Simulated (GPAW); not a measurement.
Run report: SiPNH₆, property calculation

SiPNH₆, SMILES [SiH3]NP, computed with PBE/dzp, RKS, scalar-relativistic datasets (GPAW 26.7.0).

The geometry comes from this level: GFN2-xTB.

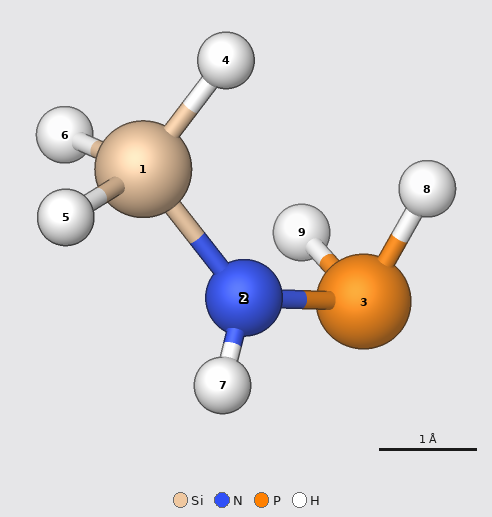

Fig. 1: The structure as given in the input (ball-and-stick view, seen at a tilt; atoms are numbered from 1 in the order of the input). Bond lengths as drawn: H–N 1.01 Å, H–P 1.41 Å, H–Si 1.46 to 1.47 Å, N–P 1.69 Å and N–Si 1.74 Å.

**The input (H6NPSi.py)**
```python
import numpy as np
from ase.io.zmatrix import parse_zmatrix
from ase.units import Debye
from gpaw import GPAW

# Structure
zmat = """
Si
N 1 r2
P 2 r3 1 a3
H 1 r4 2 a4 3 d4
H 1 r5 4 a5 2 d5
H 1 r6 5 a6 4 d6
H 2 r7 3 a7 1 d7
H 3 r8 2 a8 7 d8
H 3 r9 8 a9 2 d9
"""
values = dict(r2=1.739281, r3=1.694799, a3=127.60977, r4=1.463905, a4=107.15135, d4=-56.1448, r5=1.458706, a5=113.46412, d5=114.02063, r6=1.466929, a6=112.43053, d6=-125.09095, r7=1.006616, a7=113.04273, d7=169.26748, r8=1.405342, a8=97.27765, d8=-140.08691, r9=1.408425, a9=90.25685, d9=98.8191)
molecule = parse_zmatrix(zmat, defs=values)
molecule.center(vacuum=4.5)

# DFT calculator
calc = GPAW(mode='lcao', basis='dzp', h=0.2, xc='PBE', maxiter=100, txt='-')
molecule.calc = calc

energy = molecule.get_potential_energy()
print(f'Energy                  {energy:.5f} eV')
forces = molecule.get_forces()
print('Forces (eV/Ang)')
for symbol, f in zip(molecule.symbols, forces):
    print(f'{symbol:2} {f[0]:9.4f} {f[1]:9.4f} {f[2]:9.4f}')
dipole = molecule.get_dipole_moment() / Debye
print(f'Dipole: {np.linalg.norm(dipole):.3f} D')
homo, lumo = calc.get_homo_lumo()
print(f'HOMO = {homo:.3f} eV')
print(f'LUMO                    {lumo:.3f} eV')
print(f'Gap = {lumo - homo:.3f} eV')
```

Launch command:
```bash
python H6NPSi.py > H6NPSi.log
```

**Log**
```
__  _  _
 | _ |_)|_||  |
 |__||  | ||/\| - 26.7.0

units:  Angstrom and eV
cores:  1
OpenMP: False

Versions:
  Python: 3.12.14
  ASE:    3.29.0
  Numpy:  2.5.5
  Scipy:  1.18.1
  Libxc:  7.0.0

Input parameters:
  mode=LCAO(),
  basis={'default': 'dzp'},
  h=0.2,
  maxiter=100,
  xc=XC(name='PBE')
         .-----------------------------.
        /|                             |
       / |                             |
      /  |                             |
     /   |                             |
    /    |                             |
   /     |                             |
  /      |                             |
 *       |                             |
 |       |      H       H              |
 |       |               P             |
 |       |       Si  N H               |
 |       |     HH     H                |
 |       |                             |
 |       .-----------------------------.
 |      /                             /
 |     /                             /
 |    /                             /
 |   /                             /
 |  /                             /
 | /                             /
 |/                             /
 *-----------------------------*

Atoms  # Å, Bohr magnetons
|   | symbol |        x |        y |        z |    initial magnetic moments |
|---|--------|----------|----------|----------|-----------------------------|
| 0 |     Si | 5.002763 | 5.913646 | 5.727408 | ( 0.0000,  0.0000,  0.0000) |
| 1 |      N | 6.742044 | 5.913646 | 5.727408 | ( 0.0000,  0.0000,  0.0000) |
| 2 |      P | 7.776347 | 7.256241 | 5.727408 | ( 0.0000,  0.0000,  0.0000) |
| 3 |      H | 4.571063 | 6.692914 | 6.889042 | ( 0.0000,  0.0000,  0.0000) |
| 4 |      H | 4.653580 | 4.500000 | 5.814011 | ( 0.0000,  0.0000,  0.0000) |
| 5 |      H | 4.500000 | 6.540207 | 4.500000 | ( 0.0000,  0.0000,  0.0000) |
| 6 |      H | 7.222556 | 5.046104 | 5.554908 | ( 0.0000,  0.0000,  0.0000) |
| 7 |      H | 7.184724 | 7.936739 | 6.805319 | ( 0.0000,  0.0000,  0.0000) |
| 8 |      H | 7.070942 | 8.069038 | 4.818879 | ( 0.0000,  0.0000,  0.0000) |

Unit cell  # Å
| periodic |         x |         y |         z |   lengths |    angles |
|----------|-----------|-----------|-----------|-----------|-----------|
|       no | 12.276347 |  0.000000 |  0.000000 | 12.276347 | 90.000000 |
|       no |  0.000000 | 12.569038 |  0.000000 | 12.569038 | 90.000000 |
|       no |  0.000000 |  0.000000 | 11.389042 | 11.389042 | 90.000000 |

Number of symmetries: 1
Symmetry operations  # r_c * U_cc + t_c -> r_c
|   | kind |            matrix            |
|---|------|------------------------------|
| 0 |  E   |  1, 0, 0,  0, 1, 0,  0, 0, 1 |

BZ-sampling:
  Number of BZ points: 1
  Number of IBZ points: 1

  Monkhorst-Pack size: [1, 1, 1]
  Monkhorst-Pack shift: [0, 0, 0]

K-points  # in reciprocal-cell coordinates
|   |                                coordinates |     weight |
|---|--------------------------------------------|------------|
| 0 | (  0.00000000,   0.00000000,   0.00000000) | 1.00000000 |

basis functions: 69
Spin-components: 1 (collinear spins)
Bands:           16
Projectors:      33
Spin-degeneracy: 2
Datatype:        <class 'float'>

  Storage: CPU
  Wave functions: 8_832 bytes (8_832 per core)

Parallelization:
  kpt:    1
  domain: 1
  band:   1

Density:
  Valence electrons: 20.0
  Components: 1
  Grid points: [60 64 56]
  Charge: 0.0  # |e|

Potential:
  Grid points: [60 64 56]

species:
  Si:
    name:    Silicon
    Z:       14.0
    valence: 4
    core:    10
    charge:  0.0  # [|e|]
    file:    Si.PBE.gz
    compensation charges:
      type: gauss
      rc: 0.33  # [Å]
      lmax: 2
    cutoffs:
      filter: 1.86  # [Å]
      core: 2.06  # [Å]
    projectors
    | kind |    occ | energy [eV] | rcut [Å] |
    |------|--------|-------------|----------|
    |   3s |  2.000 |     -10.812 |    1.058 |
    |   3p |  2.000 |      -4.081 |    1.058 |
    |    s |        |      16.399 |    1.058 |
    |    p |        |      23.130 |    1.058 |
    |    d |        |       0.000 |    1.058 |

    LCAO basis set for Si:
      Name: dzp
      File: Si.dzp.basis.gz
      Number of radial functions: 5
      Number of spherical harmonics: 13
        l=0, rc=6.8594 Bohr: 3s-sz confined orbital
        l=1, rc=9.0625 Bohr: 3p-sz confined orbital
        l=0, rc=3.8906 Bohr: 3s-dz split-valence wave
        l=1, rc=5.2344 Bohr: 3p-dz split-valence wave
        l=2, rc=9.0625 Bohr: d-type Gaussian polarization
      Number of RI-basis functions 0

  N:
    name:    Nitrogen
    Z:       7.0
    valence: 5
    core:    2
    charge:  0.0  # [|e|]
    file:    N.PBE.gz
    compensation charges:
      type: gauss
      rc: 0.18  # [Å]
      lmax: 2
    cutoffs:
      filter: 1.11  # [Å]
      core: 0.96  # [Å]
    projectors
    | kind |    occ | energy [eV] | rcut [Å] |
    |------|--------|-------------|----------|
    |   2s |  2.000 |     -18.583 |    0.603 |
    |   2p |  3.000 |      -7.089 |    0.529 |
    |    s |        |       8.629 |    0.603 |
    |    p |        |      20.123 |    0.529 |
    |    d |        |       0.000 |    0.577 |

    LCAO basis set for N:
      Name: dzp
      File: N.dzp.basis.gz
      Number of radial functions: 5
      Number of spherical harmonics: 13
        l=0, rc=4.8594 Bohr: 2s-sz confined orbital
        l=1, rc=6.0625 Bohr: 2p-sz confined orbital
        l=0, rc=2.6094 Bohr: 2s-dz split-valence wave
        l=1, rc=3.2656 Bohr: 2p-dz split-valence wave
        l=2, rc=6.0625 Bohr: d-type Gaussian polarization
      Number of RI-basis functions 0

  P:
    name:    Phosphorus
    Z:       15.0
    valence: 5
    core:    10
    charge:  0.0  # [|e|]
    file:    P.PBE.gz
    compensation charges:
      type: gauss
      rc: 0.30  # [Å]
      lmax: 2
    cutoffs:
      filter: 1.69  # [Å]
      core: 1.81  # [Å]
    projectors
    | kind |    occ | energy [eV] | rcut [Å] |
    |------|--------|-------------|----------|
    |   3s |  2.000 |     -13.968 |    0.953 |
    |   3p |  3.000 |      -5.506 |    0.953 |
    |    s |        |      13.244 |    0.953 |
    |    p |        |      21.705 |    0.953 |
    |    d |        |       0.000 |    0.953 |

    LCAO basis set for P:
      Name: dzp
      File: P.dzp.basis.gz
      Number of radial functions: 5
      Number of spherical harmonics: 13
        l=0, rc=6.0938 Bohr: 3s-sz confined orbital
        l=1, rc=7.7031 Bohr: 3p-sz confined orbital
        l=0, rc=3.4375 Bohr: 3s-dz split-valence wave
        l=1, rc=4.4688 Bohr: 3p-dz split-valence wave
        l=2, rc=7.7031 Bohr: d-type Gaussian polarization
      Number of RI-basis functions 0

  H:
    name:    Hydrogen
    Z:       1.0
    valence: 1
    core:    0
    charge:  0.0  # [|e|]
    file:    H.PBE.gz
    compensation charges:
      type: gauss
      rc: 0.15  # [Å]
      lmax: 2
    cutoffs:
      filter: 0.85  # [Å]
      core: 0.53  # [Å]
    projectors
    | kind |    occ | energy [eV] | rcut [Å] |
    |------|--------|-------------|----------|
    |   1s |  1.000 |      -6.494 |    0.476 |
    |    s |        |      20.717 |    0.476 |
    |    p |        |       0.000 |    0.476 |

    LCAO basis set for H:
      Name: dzp
      File: H.dzp.basis.gz
      Number of radial functions: 3
      Number of spherical harmonics: 5
        l=0, rc=6.4219 Bohr: 1s-sz confined orbital
        l=0, rc=3.6094 Bohr: 1s-dz split-valence wave
        l=1, rc=6.4219 Bohr: p-type Gaussian polarization
      Number of RI-basis functions 0

Reference energy: -18745.920387  # eV

eigensolver:
  <gpaw.new.lcao.eigensolver.LCAOEigensolver object at 0x7f34e65abe30>
density mixing:
  MSR1-Mixer
  Pratt-step length: 0.05
  Maximum mixing coefficient: 0.75
  Old densities: 10
  SVD Regularization: 0.005
  Good broyden scale: 1.0
  Trust region scale: 1.0
  Backstep threshold: 4.0
  History deletion threshold: 6.0
  Fourier metric: weight=20.0, sigma=0.015

occupation numbers:
  # Zero width

FastPoissonSolver using
    Stencil: 6*3+1=19 point O(h^6) finite-difference Laplacian
    FFT axes: []
    FST axes: [np.int64(2), np.int64(0), np.int64(1)]

xc functional:
  name: PBE with 2 nearest neighbor stencil
interpolation: tri-quintic # 5. degree polynomial

         .-----------------------------.
        /|                             |
       / |                             |
      /  |                             |
     /   |                             |
    /    |                             |
   /     |                             |
  /      |                             |
 *       |                             |
 |       |      H       H              |
 |       |               P             |
 |       |       Si  N H               |
 |       |     HH     H                |
 |       |                             |
 |       .-----------------------------.
 |      /                             /
 |     /                             /
 |    /                             /
 |   /                             /
 |  /                             /
 | /                             /
 |/                             /
 *-----------------------------*

Atoms  # Å, Bohr magnetons
|   | symbol |        x |        y |        z |    initial magnetic moments |
|---|--------|----------|----------|----------|-----------------------------|
| 0 |     Si | 5.002763 | 5.913646 | 5.727408 | ( 0.0000,  0.0000,  0.0000) |
| 1 |      N | 6.742044 | 5.913646 | 5.727408 | ( 0.0000,  0.0000,  0.0000) |
| 2 |      P | 7.776347 | 7.256241 | 5.727408 | ( 0.0000,  0.0000,  0.0000) |
| 3 |      H | 4.571063 | 6.692914 | 6.889042 | ( 0.0000,  0.0000,  0.0000) |
| 4 |      H | 4.653580 | 4.500000 | 5.814011 | ( 0.0000,  0.0000,  0.0000) |
| 5 |      H | 4.500000 | 6.540207 | 4.500000 | ( 0.0000,  0.0000,  0.0000) |
| 6 |      H | 7.222556 | 5.046104 | 5.554908 | ( 0.0000,  0.0000,  0.0000) |
| 7 |      H | 7.184724 | 7.936739 | 6.805319 | ( 0.0000,  0.0000,  0.0000) |
| 8 |      H | 7.070942 | 8.069038 | 4.818879 | ( 0.0000,  0.0000,  0.0000) |

Unit cell  # Å
| periodic |         x |         y |         z |   lengths |    angles |
|----------|-----------|-----------|-----------|-----------|-----------|
|       no | 12.276347 |  0.000000 |  0.000000 | 12.276347 | 90.000000 |
|       no |  0.000000 | 12.569038 |  0.000000 | 12.569038 | 90.000000 |
|       no |  0.000000 |  0.000000 | 11.389042 | 11.389042 | 90.000000 |

Number of symmetries: 1
Symmetry operations  # r_c * U_cc + t_c -> r_c
|   | kind |            matrix            |
|---|------|------------------------------|
| 0 |  E   |  1, 0, 0,  0, 1, 0,  0, 0, 1 |

BZ-sampling:
  Number of BZ points: 1
  Number of IBZ points: 1

  Monkhorst-Pack size: [1, 1, 1]
  Monkhorst-Pack shift: [0, 0, 0]

K-points  # in reciprocal-cell coordinates
|   |                                coordinates |     weight |
|---|--------------------------------------------|------------|
| 0 | (  0.00000000,   0.00000000,   0.00000000) | 1.00000000 |

basis functions: 69
Spin-components: 1 (collinear spins)
Bands:           16
Projectors:      33
Spin-degeneracy: 2
Datatype:        <class 'float'>

  Storage: CPU
  Wave functions: 8_832 bytes (8_832 per core)

Parallelization:
  kpt:    1
  domain: 1
  band:   1

Density:
  Valence electrons: 20.0
  Components: 1
  Grid points: [60 64 56]
  Charge: 0.0  # |e|

Potential:
  Grid points: [60 64 56]

species:
  Si:
    name:    Silicon
    Z:       14.0
    valence: 4
    core:    10
    charge:  0.0  # [|e|]
    file:    Si.PBE.gz
    compensation charges:
      type: gauss
      rc: 0.33  # [Å]
      lmax: 2
    cutoffs:
      filter: 1.86  # [Å]
      core: 2.06  # [Å]
    projectors
    | kind |    occ | energy [eV] | rcut [Å] |
    |------|--------|-------------|----------|
    |   3s |  2.000 |     -10.812 |    1.058 |
    |   3p |  2.000 |      -4.081 |    1.058 |
    |    s |        |      16.399 |    1.058 |
    |    p |        |      23.130 |    1.058 |
    |    d |        |       0.000 |    1.058 |

    LCAO basis set for Si:
      Name: dzp
      File: Si.dzp.basis.gz
      Number of radial functions: 5
      Number of spherical harmonics: 13
        l=0, rc=6.8594 Bohr: 3s-sz confined orbital
        l=1, rc=9.0625 Bohr: 3p-sz confined orbital
        l=0, rc=3.8906 Bohr: 3s-dz split-valence wave
        l=1, rc=5.2344 Bohr: 3p-dz split-valence wave
        l=2, rc=9.0625 Bohr: d-type Gaussian polarization
      Number of RI-basis functions 0

  N:
    name:    Nitrogen
    Z:       7.0
    valence: 5
    core:    2
    charge:  0.0  # [|e|]
    file:    N.PBE.gz
    compensation charges:
      type: gauss
      rc: 0.18  # [Å]
      lmax: 2
    cutoffs:
      filter: 1.11  # [Å]
      core: 0.96  # [Å]
    projectors
    | kind |    occ | energy [eV] | rcut [Å] |
    |------|--------|-------------|----------|
    |   2s |  2.000 |     -18.583 |    0.603 |
    |   2p |  3.000 |      -7.089 |    0.529 |
    |    s |        |       8.629 |    0.603 |
    |    p |        |      20.123 |    0.529 |
    |    d |        |       0.000 |    0.577 |

    LCAO basis set for N:
      Name: dzp
      File: N.dzp.basis.gz
      Number of radial functions: 5
      Number of spherical harmonics: 13
        l=0, rc=4.8594 Bohr: 2s-sz confined orbital
        l=1, rc=6.0625 Bohr: 2p-sz confined orbital
        l=0, rc=2.6094 Bohr: 2s-dz split-valence wave
        l=1, rc=3.2656 Bohr: 2p-dz split-valence wave
        l=2, rc=6.0625 Bohr: d-type Gaussian polarization
      Number of RI-basis functions 0

  P:
    name:    Phosphorus
    Z:       15.0
    valence: 5
    core:    10
    charge:  0.0  # [|e|]
    file:    P.PBE.gz
    compensation charges:
      type: gauss
      rc: 0.30  # [Å]
      lmax: 2
    cutoffs:
      filter: 1.69  # [Å]
      core: 1.81  # [Å]
    projectors
    | kind |    occ | energy [eV] | rcut [Å] |
    |------|--------|-------------|----------|
    |   3s |  2.000 |     -13.968 |    0.953 |
    |   3p |  3.000 |      -5.506 |    0.953 |
    |    s |        |      13.244 |    0.953 |
    |    p |        |      21.705 |    0.953 |
    |    d |        |       0.000 |    0.953 |

    LCAO basis set for P:
      Name: dzp
      File: P.dzp.basis.gz
      Number of radial functions: 5
      Number of spherical harmonics: 13
        l=0, rc=6.0938 Bohr: 3s-sz confined orbital
        l=1, rc=7.7031 Bohr: 3p-sz confined orbital
        l=0, rc=3.4375 Bohr: 3s-dz split-valence wave
        l=1, rc=4.4688 Bohr: 3p-dz split-valence wave
        l=2, rc=7.7031 Bohr: d-type Gaussian polarization
      Number of RI-basis functions 0

  H:
    name:    Hydrogen
    Z:       1.0
    valence: 1
    core:    0
    charge:  0.0  # [|e|]
    file:    H.PBE.gz
    compensation charges:
      type: gauss
      rc: 0.15  # [Å]
      lmax: 2
    cutoffs:
      filter: 0.85  # [Å]
      core: 0.53  # [Å]
    projectors
    | kind |    occ | energy [eV] | rcut [Å] |
    |------|--------|-------------|----------|
    |   1s |  1.000 |      -6.494 |    0.476 |
    |    s |        |      20.717 |    0.476 |
    |    p |        |       0.000 |    0.476 |

    LCAO basis set for H:
      Name: dzp
      File: H.dzp.basis.gz
      Number of radial functions: 3
      Number of spherical harmonics: 5
        l=0, rc=6.4219 Bohr: 1s-sz confined orbital
        l=0, rc=3.6094 Bohr: 1s-dz split-valence wave
        l=1, rc=6.4219 Bohr: p-type Gaussian polarization
      Number of RI-basis functions 0

Reference energy: -18745.920387  # eV

eigensolver:
  <gpaw.new.lcao.eigensolver.LCAOEigensolver object at 0x7f34e64a13a0>
density mixing:
  MSR1-Mixer
  Pratt-step length: 0.05
  Maximum mixing coefficient: 0.75
  Old densities: 10
  SVD Regularization: 0.005
  Good broyden scale: 1.0
  Trust region scale: 1.0
  Backstep threshold: 4.0
  History deletion threshold: 6.0
  Fourier metric: weight=20.0, sigma=0.015

occupation numbers:
  # Zero width

FastPoissonSolver using
    Stencil: 6*3+1=19 point O(h^6) finite-difference Laplacian
    FFT axes: []
    FST axes: [np.int64(2), np.int64(0), np.int64(1)]

xc functional:
  name: PBE with 2 nearest neighbor stencil
interpolation: tri-quintic # 5. degree polynomial

Initialization done in: 17.971 s

convergence criteria:
- Maximum [total energy] change in last 3 cyles: 0.0005 eV / valence electron
- Maximum integral of absolute [dens]ity change: 0.0001 electrons / valence electron
- Maximum integral of absolute [eigenst]ate change: 4e-08 eV^2 / valence electron
maximum number of iterations: 100

SCF iterations
|iter     |     time |      energy | eigst |  dens |
|---------|----------|-------------|-------|-------|
|iter:   1| 00:00:18 |  -40.415940 |      c|       |
|iter:   2| 00:00:21 |  -39.979383 |      c| -0.62 |
|iter:   3| 00:00:23 |  -38.217688 |      c| -0.66 |
|iter:   4| 00:00:24 |  -38.180347 |      c| -1.30 |
|iter:   5| 00:00:27 |  -38.177503 |      c| -1.92 |
|iter:   6| 00:00:29 |  -38.177492c|      c| -2.45 |
|iter:   7| 00:00:32 |  -38.177505c|      c| -2.96 |
|iter:   8| 00:00:34 |  -38.177505c|      c| -3.83 |
|iter:   9| 00:00:36 |  -38.177505c|      c| -4.54c|

Converged in 9 steps
SCF loop duration: 17.686 s (1.965 s/step)
Energy contributions relative to reference atoms: (reference = -18745.920387)

Energy contributions:
  Kinetic:          41.445470
  Coulomb:         -42.041128
  Zero:              0.265464
  External:          0.000000
  Xc:              -37.847311
  Entropy:           0.000000
  Spinorbit:         0.000000
  ----------------------------
  Free energy:     -38.177505
  Extrapolated:    -38.177505

dipole moment: (-0.088284, -0.128863, -0.029850)  # |e|*Ang

Fermi level: -3.181
Eigenvalues  # (at kpt = [0.000, 0.000, 0.000])
| band index |      eig [eV] | occ [0-2] |
|------------|---------------|-----------|
|          0 |       -21.453 |     2.000 |
|        ... |               |           |
|          2 |       -13.593 |     2.000 |
|          3 |       -10.866 |     2.000 |
|          4 |        -9.910 |     2.000 |
|          5 |        -9.674 |     2.000 |
|          6 |        -8.441 |     2.000 |
|          7 |        -8.389 |     2.000 |
|          8 |        -6.060 |     2.000 |
|          9 |        -5.830 |     2.000 |
|         10 |        -0.532 |     0.000 |
|         11 |         0.779 |     0.000 |
|         12 |         1.080 |     0.000 |
|         13 |         1.385 |     0.000 |
|         14 |         1.838 |     0.000 |
|         15 |         2.003 |     0.000 |

Gap: 5.297 eV
Transition (v -> c):
  (s=0, k=0, n=9, [0.00, 0.00, 0.00]) -> (s=0, k=0, n=10, [0.00, 0.00, 0.00])
No difference between direct/indirect transitions
vacuum-level: 0.000  # V
Energy                  -38.17750 eV

Forces  # eV/Ang
|        x |        y |        z |
|----------|----------|----------|
|  0.84453 |  0.07190 | -0.03778 |  # Si   0
| -0.61255 | -0.22615 |  0.39263 |  # N    1
|  1.19425 | -0.02508 | -0.08717 |  # P    2
| -0.42917 |  0.35938 |  0.57485 |  # H    3
| -0.47732 | -0.76376 |  0.04563 |  # H    4
| -0.45917 |  0.27364 | -0.57210 |  # H    5
|  0.43321 | -0.91523 | -0.19033 |  # H    6
| -0.24824 |  0.61676 |  0.81802 |  # H    7
| -0.32940 |  0.68846 | -0.70773 |  # H    8

Force computation time: 0.753  # s
Forces (eV/Ang)
Si    0.8445    0.0719   -0.0378
N    -0.6126   -0.2261    0.3926
P     1.1943   -0.0251   -0.0872
H    -0.4292    0.3594    0.5748
H    -0.4773   -0.7638    0.0456
H    -0.4592    0.2736   -0.5721
H     0.4332   -0.9152   -0.1903
H    -0.2482    0.6168    0.8180
H    -0.3294    0.6885   -0.7077
Dipole: 0.764 D
HOMO = -5.830 eV
LUMO                    -0.532 eV
Gap = 5.297 eV
```

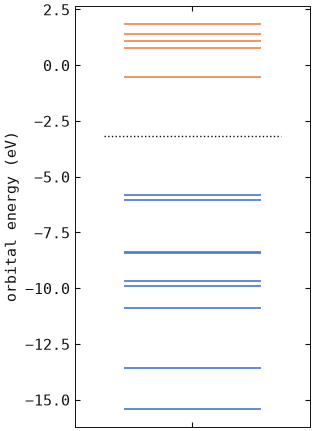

Fig. 2: Orbital energies near the frontier; the dotted line parts filled from empty levels, and levels within 0.02 eV of each other stand side by side. Highest filled −5.83 eV, lowest empty −0.53 eV, 5.30 eV apart.

**Key numbers**

- outcome: converged
- energy relative to the program's reference atoms: −38.1775 eV
- basis functions: 69
- largest force: 1.198 eV/Å
- HOMO: −5.83 eV
- LUMO: −0.53 eV
- dipole moment: 0.76 D
- hardware: 1 thread of AMD EPYC (Zen 3), 189 GiB of memory available, shared host
- wall time: 38 s
- peak memory: 0.54 GiB
